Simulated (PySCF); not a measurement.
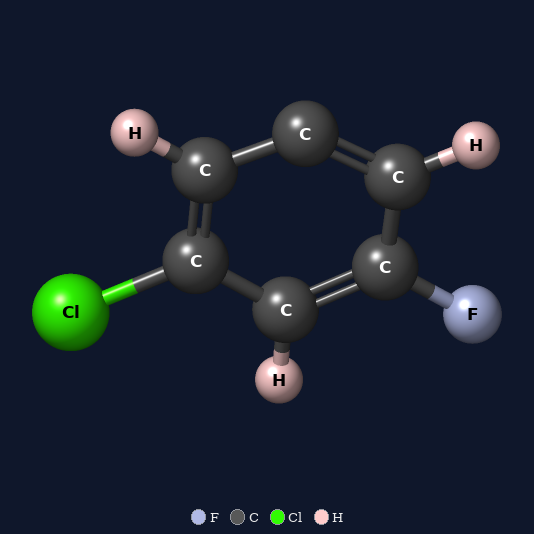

The species is neutral and a spin doublet. The geometry was computed by an optimisation with GFN2-xTB. No frequency run is at hand to confirm it as a minimum. Properties computed with UKS B3LYP, pcH-1 on C Cl F H, non-relativistic (PySCF 2.14.0).

What does the calculation give?

The species is C6H3ClF (`Fc1c[c]cc(Cl)c1`).
- ⟨S²⟩ of the determinant: 0.757
- isotropic g value: 2.00258

Cost: the PySCF run behind this (11 atoms in its input) took 2 min on one thread of Intel Xeon at 2.5 GHz, with a peak memory of 0.86 GiB. The host was shared, so the time is rough.
